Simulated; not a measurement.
The calculation's input:

```
crystal:
  lattice:
    - [3.6535583484, 0.0, 0.0]
    - [0.0, 3.6535583484, 0.0]
    - [0.0, 0.0, 3.6535583484]
  atoms:
    - { symbol: Lu, position: [-0.0321877985, 0.0, 0.0] }
    - { symbol: Hg, position: [0.5280758671, 0.5, 0.5] }
basis:
  ecutwfc: 420
kpoints:
  mp_grid: { grid: [12, 12, 12] }
hamiltonian:
  xc: pbe
scf:
  occupations: { method: gaussian, width: 0.15 }
output:
  forces: true
  stress: true
  eigenvalues: true
  write_density: true
  write_potential: true
  elf: true
  volumetric_format: npy
```

Command:

```sh
dft run input.yaml --threads 2 --pin off --max-ram 5120MiB --backend cpu --events-out ev --progress --plain --runs-dir out
```

Below, planes, directions and counts refer to the conventional cell (a = 3.65 Å, b = 3.65 Å, c = 3.65 Å, α = 90.00°, β = 90.00°, γ = 90.00°).

Space group P4mm; a generated structure, not necessarily the stable one; built by placing these elements on a known structure type; changed on purpose from its base cell (mode 4 frozen in at -0.118 Å, equal normal strain along x and y +0.0000); not relaxed (largest force 0.5 eV/Å); computed without spin polarisation.

The calculation used an electronic-structure code, DFT PBE, scalar-relativistic, plane waves, PAW.

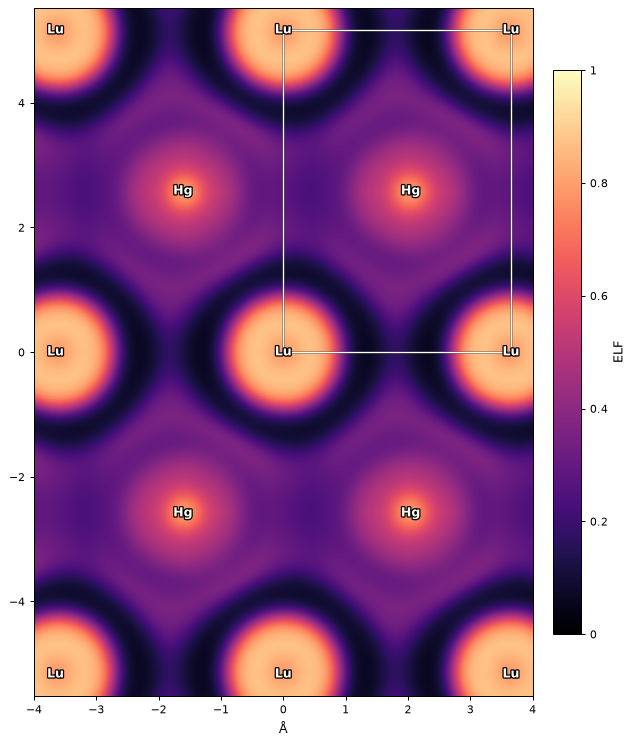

LuHg. ELF on the (11̄0) plane of the conventional cell.

In a PAW calculation such maps are meaningful between the atoms, not at the nuclei.

Q: What does the map show?

A:
- Atoms in the plane: Lu and Hg.
- Lu–Hg (3.04 Å): the ELF is about 0.25 at the midpoint; no shared electron pair shows on this line.
- Lu–Hg (3.30 Å): the ELF is about 0.25 at the midpoint: no localised pair shows between them.
- The features right at Lu and Hg lie inside the PAW spheres, where the map follows smoothed inner orbitals and isn't to be read closely.

The PBE single point behind this (2 atoms in its input) took 5.9 s on 2 threads of AMD EPYC 9R45 (Zen 5), with a peak memory of 0.59 GiB. The host was shared, and the program was a development build.
